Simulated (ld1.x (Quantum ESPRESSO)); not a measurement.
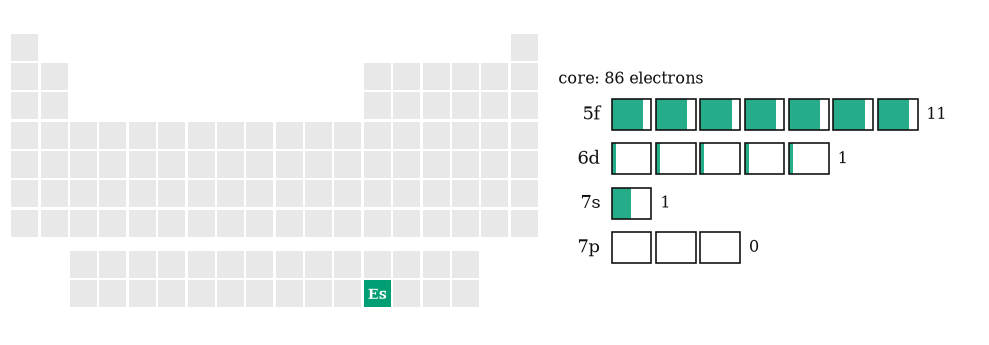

Fig. 1: Left, the place of einsteinium in the periodic table; right, the valence shells of the reference configuration: a box for each of the 2l + 1 orbitals, shaded by the share of the shell that is filled, with the electron count at the right. The shells are those of the unaltered input.

## Run report: Es, pseudopotential generation (part 1 of 2)

Einsteinium (Es, Z = 99), core [Rn], reference valence 5f11 6d1 7s1 7p0, valence charge 13. (This line and the method describe the unaltered input from which the odd one was made.) Computed at this level: TM potential, LDA (PZ), fully relativistic, made with ld1.x (Quantum ESPRESSO) 7.5.

## Input file
```
 &input
   title='Es', zed=99., rel=2, dft='PBEE', iswitch=3,
   config='[Rn] 5f11 6d1 7s1 7p0', rel_dist='average',
   nld=7, rlderiv=3.75, eminld=-2.0, emaxld=5.0, deld=0.02
 /
 &inputp
   pseudotype=2, tm=.true., lloc=0,
   nlcc=.true., new_core_ps=.true., rcore=0.75,
   file_pseudopw='Es.UPF', file_wfcaegen='ae.wfc', file_wfcncgen='nc.wfc', file_beta='beta', file_chi='chi'
 /
4
7P  2  1   0.00   0.00  1.80  1.80  0.0
6D  3  2   1.00   0.00  2.80  2.80  0.0
5F  4  3  11.00   0.00  1.10  1.10  0.0
7S  1  0   1.00   0.00  3.45  3.45  0.0
 &test
   configts(1)='5f11 6d1 7s1 7p0'
 /
```

Run as:
```bash
ld1.x < Es.in > Es.out
```

## Log
```
     Program LD1 v.7.5
 classical turning point too close to mesh           7           0          -1
 classical turning point too close to mesh           7           1           1
 classical turning point too close to mesh           7           1          -2
 state nlj           6           1   1.5000000000000000       not converged
 state nlj           5           3   2.5000000000000000       not converged
 state nlj           5           3   3.5000000000000000       not converged
 state nlj           6           2   1.5000000000000000       not converged
 state nlj           6           2   2.5000000000000000       not converged
 state nlj           7           1  0.50000000000000000       not converged
 state nlj           7           1   1.5000000000000000       not converged
 classical turning point too close to mesh           7           0          -1
 classical turning point too close to mesh           5           3           3
 classical turning point too close to mesh           5           3          -4
 classical turning point too close to mesh           6           2           2
 classical turning point too close to mesh           6           2          -3
 classical turning point too close to mesh           5           3           3
 classical turning point too close to mesh           5           3          -4
 classical turning point too close to mesh           6           2           2
 classical turning point too close to mesh           6           2          -3
 classical turning point too close to mesh           5           3          -4
 classical turning point too close to mesh           6           2           2
 classical turning point too close to mesh           6           2          -3
 classical turning point too close to mesh           5           3           3
 classical turning point too close to mesh           5           3          -4
 classical turning point too close to mesh           5           3          -4
 classical turning point too close to mesh           5           3          -4
 classical turning point too close to mesh           5           3          -4
 classical turning point too close to mesh           5           3          -4
 classical turning point too close to mesh           5           3          -4
 classical turning point too close to mesh           5           3          -4
 classical turning point too close to mesh           5           3          -4
 state nlj           5           3   3.5000000000000000       not converged
 classical turning point too close to mesh           5           3          -4
 classical turning point too close to mesh           5           3          -4
 classical turning point too close to mesh           5           3          -4
 classical turning point too close to mesh           5           3          -4
 classical turning point too close to mesh           5           3          -4
 classical turning point too close to mesh           5           3           3
 classical turning point too close to mesh           5           3          -4
 classical turning point too close to mesh           6           2           2
 classical turning point too close to mesh           6           2          -3
 classical turning point too close to mesh           7           0          -1
 classical turning point too close to mesh           7           1           1
 classical turning point too close to mesh           7           1          -2
 classical turning point too close to mesh           5           3           3
 classical turning point too close to mesh           5           3          -4
 classical turning point too close to mesh           6           2           2
 classical turning point too close to mesh           6           2          -3
 classical turning point too close to mesh           7           0          -1
 classical turning point too close to mesh           7           1           1
 classical turning point too close to mesh           7           1          -2
 state nlj           6           1   1.5000000000000000       not converged
 classical turning point too close to mesh           5           3           3
 classical turning point too close to mesh           5           3          -4
 classical turning point too close to mesh           6           0          -1
 classical turning point too close to mesh           6           1           1
 classical turning point too close to mesh           6           1          -2
 classical turning point too close to mesh           5           3           3
 classical turning point too close to mesh           5           3          -4
 classical turning point too close to mesh           6           2           2
 classical turning point too close to mesh           6           2          -3
 classical turning point too close to mesh           7           0          -1
 classical turning point too close to mesh           7           1           1
 classical turning point too close to mesh           7           1          -2
 classical turning point too close to mesh           6           0          -1
 classical turning point too close to mesh           5           2           2
 classical turning point too close to mesh           5           2          -3
 classical turning point too close to mesh           6           1           1
 classical turning point too close to mesh           6           1          -2
 classical turning point too close to mesh           5           3           3
 classical turning point too close to mesh           5           3          -4
 classical turning point too close to mesh           6           2           2
 classical turning point too close to mesh           6           2          -3
 classical turning point too close to mesh           7           0          -1
 classical turning point too close to mesh           7           1           1
 classical turning point too close to mesh           7           1          -2
 classical turning point too close to mesh           5           3           3
 classical turning point too close to mesh           5           3          -4
 classical turning point too close to mesh           5           3           3
 classical turning point too close to mesh           5           3          -4
 classical turning point too close to mesh           6           2           2
 classical turning point too close to mesh           6           2          -3
 classical turning point too close to mesh           7           1           1
 classical turning point too close to mesh           7           1          -2
 state nlj           5           3   2.5000000000000000       not converged
 state nlj           5           3   3.5000000000000000       not converged
 classical turning point too close to mesh           6           2          -3
 state nlj           5           3   2.5000000000000000       not converged
 state nlj           5           3   3.5000000000000000       not converged
 state nlj           6           2   1.5000000000000000       not converged
 state nlj           6           2   2.5000000000000000       not converged
 classical turning point too close to mesh           5           3           3
 classical turning point too close to mesh           5           3          -4
 classical turning point too close to mesh           6           2          -3
 state nlj           5           3   2.5000000000000000       not converged
 state nlj           5           3   3.5000000000000000       not converged
 state nlj           6           2   1.5000000000000000       not converged
 state nlj           6           2   2.5000000000000000       not converged
 state nlj           7           1   1.5000000000000000       not converged
 classical turning point too close to mesh           5           3          -4
 classical turning point too close to mesh           5           3          -4
 classical turning point too close to mesh           6           2          -3
 classical turning point too close to mesh           5           3          -4
 classical turning point too close to mesh           5           3          -4
 classical turning point too close to mesh           5           3          -4
 classical turning point too close to mesh           5           3          -4
 state nlj           5           3   3.5000000000000000       not converged
 state nlj           5           3   3.5000000000000000       not converged
 classical turning point too close to mesh           5           3          -4
     Message from routine scf:
     warning: convergence not achieved
     --------------------------- All-electron run ----------------------------

     Es
     dirac relativistic calculation

     atomic number is 99.00
     dft =PBEE   lsd =0 sic =0 latt =0  beta=0.20 tr2=1.0E-14
     Exchange-correlation= PBEE
                           (   0   0   3   4   0   0   0)
     mesh =1297 r(mesh) =  99.97100 a.u. xmin = -7.00 dx = 0.01250
     1 Ry =  13.60569312 eV, c = 137.03599908

     n l j   nl                  e(Ry)          e(Ha)          e(eV)
     Spin orbit split results
     1 0 0.5 1S 1( 2.00)    -10124.4933     -5062.2467   -137750.7491
     2 0 0.5 2S 1( 2.00)     -1932.5796      -966.2898    -26294.0853
     2 1 0.5 2P 1( 2.00)     -1862.1612      -931.0806    -25335.9938
     2 1 1.5 2P 1( 4.00)     -1462.0045      -731.0022    -19891.5845
     3 0 0.5 3S 1( 2.00)      -495.0197      -247.5099     -6735.0868
     3 1 0.5 3P 1( 2.00)      -464.0430      -232.0215     -6313.6268
     3 1 1.5 3P 1( 4.00)      -370.6504      -185.3252     -5042.9556
     4 0 0.5 4S 1( 2.00)      -129.5999       -64.8000     -1763.2971
     4 1 0.5 4P 1( 2.00)      -115.6696       -57.8348     -1573.7649
     4 1 1.5 4P 1( 4.00)       -90.6812       -45.3406     -1233.7808
     3 2 1.5 3D 1( 4.00)      -324.2794      -162.1397     -4412.0461
     3 2 2.5 3D 1( 6.00)      -306.3603      -153.1802     -4168.2448
     5 0 0.5 5S 1( 2.00)       -29.4291       -14.7145      -400.4029
     5 1 0.5 5P 1( 2.00)       -23.8273       -11.9136      -324.1866
     5 1 1.5 5P 1( 4.00)       -17.4460        -8.7230      -237.3644
     4 2 1.5 4D 1( 4.00)       -69.3729       -34.6864      -943.8659
     4 2 2.5 4D 1( 6.00)       -64.9802       -32.4901      -884.1012
     6 0 0.5 6S 1( 2.00)        -4.0321        -2.0161       -54.8599
     5 2 1.5 5D 1( 4.00)        -9.4701        -4.7350      -128.8469
     5 2 2.5 5D 1( 6.00)        -8.5427        -4.2713      -116.2290
     4 3 2.5 4F 1( 6.00)       -37.0587       -18.5293      -504.2089
     4 3 3.5 4F 1( 8.00)       -35.8731       -17.9365      -488.0782
     6 1 0.5 6P 1( 2.00)        -2.4180        -1.2090       -32.8979
     6 1 1.5 6P 1( 4.00)        -1.4732        -0.7366       -20.0438
     5 3 2.5 5F 1( 4.71)        -0.1280        -0.0640        -1.7420
     5 3 3.5 5F 1( 6.29)        -0.0223        -0.0112        -0.3037
     6 2 1.5 6D 1( 0.40)        -0.0923        -0.0461        -1.2553
     6 2 2.5 6D 1( 0.60)        -0.0744        -0.0372        -1.0126
     7 0 0.5 7S 1( 1.00)        -0.3302        -0.1651        -4.4933
     7 1 0.5 7P 1( 0.00)        -0.1430        -0.0715        -1.9461
     7 1 1.5 7P 1( 0.00)        -0.1072        -0.0536        -1.4586
     Averaged results
     1 0     1S 1( 2.00)    -10124.4933     -5062.2467   -137750.7491
     2 0     2S 1( 2.00)     -1932.5796      -966.2898    -26294.0853
     2 1     2P 1( 6.00)     -1595.3901      -797.6950    -21706.3876
     3 0     3S 1( 2.00)      -495.0197      -247.5099     -6735.0868
     3 1     3P 1( 6.00)      -401.7813      -200.8906     -5466.5127
     4 0     4S 1( 2.00)      -129.5999       -64.8000     -1763.2971
     4 1     4P 1( 6.00)       -99.0107       -49.5053     -1347.1089
     3 2     3D 1(10.00)      -313.5280      -156.7640     -4265.7653
     5 0     5S 1( 2.00)       -29.4291       -14.7145      -400.4029
     5 1     5P 1( 6.00)       -19.5731        -9.7865      -266.3051
     4 2     4D 1(10.00)       -66.7373       -33.3686      -908.0070
     6 0     6S 1( 2.00)        -4.0321        -2.0161       -54.8599
     5 2     5D 1(10.00)        -8.9136        -4.4568      -121.2762
     4 3     4F 1(14.00)       -36.3812       -18.1906      -494.9914
     6 1     6P 1( 6.00)        -1.7881        -0.8941       -24.3285
     5 3     5F 1(11.00)        -0.0676        -0.0338        -0.9201
     6 2     6D 1( 1.00)        -0.0816        -0.0408        -1.1097
     7 0     7S 1( 1.00)        -0.3302        -0.1651        -4.4933
     7 1     7P 1( 0.00)        -0.1192        -0.0596        -1.6211

     final scf error:  7.3E-01 reached in 201 iterations

     Etot =  -67040.481143 Ry,  -33520.240571 Ha, -912132.213248 eV

     Ekin =   86103.730188 Ry,   43051.865094 Ha, 1171500.929689 eV
     Encl = -177603.451281 Ry,  -88801.725640 Ha,-2416418.055712 eV
     Eh   =   24492.304185 Ry,   12246.152093 Ha,  333234.774618 eV
     Exc  =     -33.064236 Ry,     -16.532118 Ha,    -449.861843 eV

     normalization and overlap integrals

     s(1S/1S) =  1.000000  <r> =   0.0122  <r2> =    0.0002  r(max) =   0.0070
     s(2S/2S) =  1.000000  <r> =   0.0505  <r2> =    0.0031  r(max) =   0.0431
     s(2P/2P) =  1.000000  <r> =   0.0406  <r2> =    0.0021  r(max) =   0.0311
     s(2P/2P) =  1.000000  <r> =   0.0518  <r2> =    0.0033  r(max) =   0.0405
     s(3S/3S) =  1.000000  <r> =   0.1324  <r2> =    0.0202  r(max) =   0.1231
     s(3P/3P) =  1.000000  <r> =   0.1241  <r2> =    0.0181  r(max) =   0.1142
     s(3P/3P) =  1.000000  <r> =   0.1443  <r2> =    0.0242  r(max) =   0.1326
     s(4S/4S) =  1.000000  <r> =   0.2869  <r2> =    0.0932  r(max) =   0.2739
     s(4P/4P) =  1.000000  <r> =   0.2847  <r2> =    0.0925  r(max) =   0.2705
     s(4P/4P) =  1.000000  <r> =   0.3241  <r2> =    0.1194  r(max) =   0.3065
     s(3D/3D) =  1.000000  <r> =   0.1240  <r2> =    0.0181  r(max) =   0.1020
     s(3D/3D) =  1.000000  <r> =   0.1298  <r2> =    0.0197  r(max) =   0.1072
     s(5S/5S) =  1.000000  <r> =   0.5869  <r2> =    0.3855  r(max) =   0.5584
     s(5P/5P) =  1.000000  <r> =   0.6071  <r2> =    0.4143  r(max) =   0.5726
     s(5P/5P) =  1.000000  <r> =   0.6903  <r2> =    0.5355  r(max) =   0.6488
     s(4D/4D) =  1.000000  <r> =   0.3190  <r2> =    0.1173  r(max) =   0.2952
     s(4D/4D) =  1.000000  <r> =   0.3304  <r2> =    0.1255  r(max) =   0.3065
     s(6S/6S) =  1.000000  <r> =   1.3056  <r2> =    1.9093  r(max) =   1.1822
     s(5D/5D) =  1.000000  <r> =   0.7616  <r2> =    0.6597  r(max) =   0.6907
     s(5D/5D) =  1.000000  <r> =   0.7906  <r2> =    0.7110  r(max) =   0.7170
     s(4F/4F) =  1.000000  <r> =   0.3153  <r2> =    0.1159  r(max) =   0.2573
     s(4F/4F) =  1.000000  <r> =   0.3208  <r2> =    0.1198  r(max) =   0.2605
     s(6P/6P) =  1.000000  <r> =   1.4715  <r2> =    2.4478  r(max) =   1.2903
     s(6P/6P) =  1.000000  <r> =   1.7808  <r2> =    3.6063  r(max) =   1.5180
     s(5F/5F) =  1.000000  <r> =   1.3013  <r2> =    2.3144  r(max) =   0.8868
     s(5F/5F) =  1.000000  <r> =   1.9640  <r2> =   14.9492  r(max) =   0.8980
     s(6D/6D) =  1.000000  <r> =   4.6167  <r2> =   28.6666  r(max) =   2.5984
     s(6D/6D) =  1.000000  <r> =   5.6245  <r2> =   42.8965  r(max) =   3.0189
     s(7S/7S) =  1.000000  <r> =   4.0238  <r2> =   18.5176  r(max) =   3.3364
     s(7P/7P) =  1.000000  <r> =   5.8446  <r2> =   40.0922  r(max) =   4.5603
     s(7P/7P) =  1.000000  <r> =   7.3506  <r2> =   63.1230  r(max) =   5.7828

     ------------------------ End of All-electron run ------------------------

     --------------------- Generating NC pseudopotential ---------------------

      Generating local pot.: lloc=0, matching radius rcloc =   3.4500

      Computing core charge for nlcc:

       r > 0.75 : true rho core
      Core charge pseudized with two Bessel functions
      Integrated core pseudo-charge :  38.54

     Fully relativistic calculation: |psi|^2

     Wfc 7P LC norm =  0.99998553 SC norm =  0.00001428 missing  0.00000020

     Wfc 7P LC norm =  0.99999090 SC norm =  0.00000767 missing  0.00000143

     Wfc 6D LC norm =  0.99996689 SC norm =  0.00003288 missing  0.00000024

     Wfc 6D LC norm =  0.99997743 SC norm =  0.00001972 missing  0.00000285

     Wfc 5F LC norm =  0.99958139 SC norm =  0.00041861 missing  0.00000000

     Wfc 5F LC norm =  0.99963279 SC norm =  0.00036672 missing  0.00000049

      Wfc   7P  rcut= 1.786  Using Troullier-Martins method

      Wfc   7P  rcut= 1.786  Using Troullier-Martins method

      Wfc   6D  rcut= 2.801  Using Troullier-Martins method

      Wfc   6D  rcut= 2.801  Using Troullier-Martins method

      Wfc   5F  rcut= 1.111  Using Troullier-Martins method

      Wfc   5F  rcut= 1.111  Using Troullier-Martins method
```

(Continued in part 2.) Outcome of the run: generated; ld1.x warns of wrong node counts; the input is odd on purpose.

Timing: the run behind this took 5.4 s on one thread (processor not recorded).
